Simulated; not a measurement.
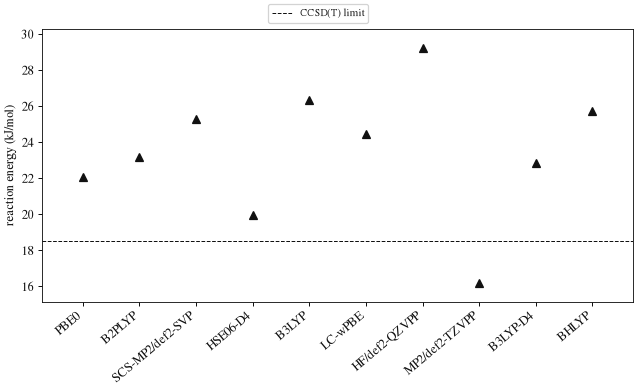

Electronic reaction energy of GeHOCl₂F ([OH][Ge]([F])([Cl])[Cl]) + H₂O (O) → GeH₂O₂Cl₂ ([OH][Ge]([OH])([Cl])[Cl]) + HF (F) (SMILES in brackets) at several levels (functionals in def2-TZVPP unless a basis is named), isolated molecules at PBE0-D4 triple-zeta geometries, minima by their frequencies, no zero-point or thermal terms. The line is frozen-core CCSD(T) at the basis limit (MP2 extrapolated from triple and quadruple zeta, plus CCSD(T) less MP2 in a smaller set). B2PLYP holds a correlation term that converges slowly with the basis, so part of the distance to the limit is basis error. No dispersion term is added to PBE0, B2PLYP, B3LYP, LC-wPBE and BHLYP. The distance of SCS-MP2/def2-SVP and MP2/def2-TZVPP to the limit includes basis error.

What do zero-point energy and temperature add?

Answer. Zero-point change −1.6 kJ/mol; at 298.15 K and 1 bar the CCSD(T) limit plus thermal terms gives an enthalpy of reaction of 17.3 and a free energy of 18.9 kJ/mol (harmonic PBE0-D4 modes, ideal gas).

Which level comes closest to the line (CCSD(T) limit), and which misses most?

Answer. Closest HSE06-D4 (20.0 kJ/mol), against 18.5 kJ/mol; farthest HF/def2-QZVPP (29.2 kJ/mol).

Caveats: no scalar relativity up to krypton; outer-core shells are correlated without core-valence functions, which makes the correlated values less sure.
